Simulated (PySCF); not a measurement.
Run report: WCl4, single-point calculation

System: WCl4.
Method: RKS-based PBE0, W def2-TZVP with ECP60, Cl def2-TZVP; non-relativistic Hamiltonian with a scalar-relativistic core potential; density fitting (PySCF 2.14.0).

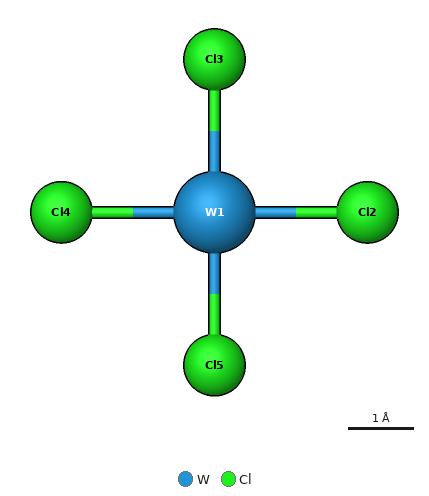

**Figure 1.** The structure as given in the input (ball-and-stick view, seen on its broad side; atoms are numbered from 1 in the order of the input). Sticks mark near contacts. Bond lengths as drawn: Cl–W 2.36 Å.

Input file:
```python
from pyscf import gto, scf, dft
mol = gto.M(atom='''
W      0.000000     0.000000     0.000000
Cl     2.360000     0.000000     0.000000
Cl     0.000000     2.360000     0.000000
Cl    -2.360000     0.000000     0.000000
Cl    -0.000000    -2.360000     0.000000''',
    basis={'W': 'def2-TZVP', 'Cl': 'def2-TZVP'},
    ecp={'W': 'def2-TZVP'},
    charge=0, spin=0)
mf = dft.RKS(mol, xc='PBE0')
mf.grids.atom_grid = (50, 194)
aux = {'W': 'def2-universal-JKFIT', 'Cl': 'def2-universal-JKFIT'}
mf = mf.density_fit(auxbasis=aux)
mf.conv_tol = 1e-08
mf.diis_space = 10
mf.max_cycle = 60
mf.init_guess = 'minao'
mf.verbose = 4
mf.kernel()
```

The script is an equivalent of the set-up of the self-consistent field. The run itself was carried out by a driver, which started from the orbitals of the step before it where there was one and computed the further properties.

Machine: 8 threads of Arm Neoverse V1, 24 GiB of memory available, shared host.

Launched with:
```bash
OMP_NUM_THREADS=8 python axn.py task.json out
```

Log:
```
init E= -1887.54557199671
  HOMO = -0.298001305602388  LUMO = -0.278457181892867  gap/eV = 0.53182
cycle= 1 E= -1907.2123562773  delta_E= -19.7  |g|= 0.964  |ddm|= 7.58
  HOMO = -0.302416841249742  LUMO = -0.300654233134078  gap/eV = 0.04796
cycle= 2 E= -1901.7481954507  delta_E= 5.46  |g|= 4.72  |ddm|=  3.7
  HOMO = -0.271970276182761  LUMO = -0.181625808174102  gap/eV = 2.45840
cycle= 3 E= -1907.45542110631  delta_E= -5.71  |g|= 0.19  |ddm|= 3.08
  HOMO = -0.29007612504393  LUMO = -0.194275565615092  gap/eV = 2.60687
cycle= 4 E= -1907.46018202608  delta_E= -0.00476  |g|= 0.111  |ddm|= 0.219
  HOMO = -0.277029173629346  LUMO = -0.178950403332477  gap/eV = 2.66886
cycle= 5 E= -1907.46329810506  delta_E= -0.00312  |g|= 0.00972  |ddm|= 0.0864
  HOMO = -0.27751268529319  LUMO = -0.17878346733322  gap/eV = 2.68656
cycle= 6 E= -1907.46331908966  delta_E= -2.1e-05  |g|= 0.00403  |ddm|= 0.0117
  HOMO = -0.277690380628878  LUMO = -0.178904398221624  gap/eV = 2.68810
cycle= 7 E= -1907.46332270733  delta_E= -3.62e-06  |g|= 0.000973  |ddm|= 0.00388
  HOMO = -0.277836924698388  LUMO = -0.17899589167694  gap/eV = 2.68960
cycle= 8 E= -1907.46332298731  delta_E= -2.8e-07  |g|= 7.93e-05  |ddm|= 0.00122
  HOMO = -0.277833576599105  LUMO = -0.178981097187374  gap/eV = 2.68991
cycle= 9 E= -1907.46332298963  delta_E= -2.32e-09  |g|= 2.93e-05  |ddm|= 0.000143
  HOMO = -0.277823917622548  LUMO = -0.178973618727418  gap/eV = 2.68985
```

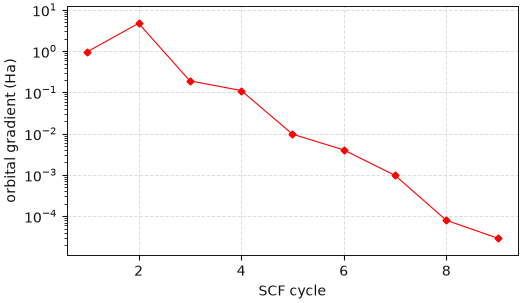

**Figure 2.** Convergence of the self-consistent field: orbital gradient against the SCF cycle. The residual comes down, with one marked jump up, by a factor of about 5, at step 2.

```
Extra cycle  E= -1907.46332298779  delta_E= 1.85e-09  |g|= 8.81e-05  |ddm|= 9.04e-05
converged SCF energy = -1907.46332298779
```

Results in brief:

```csv
quantity,value
outcome,converged
SCF energy,−1907.463323 hartree
wall time,20 s (CPU time 1.9 min)
peak memory,0.85 GiB
```
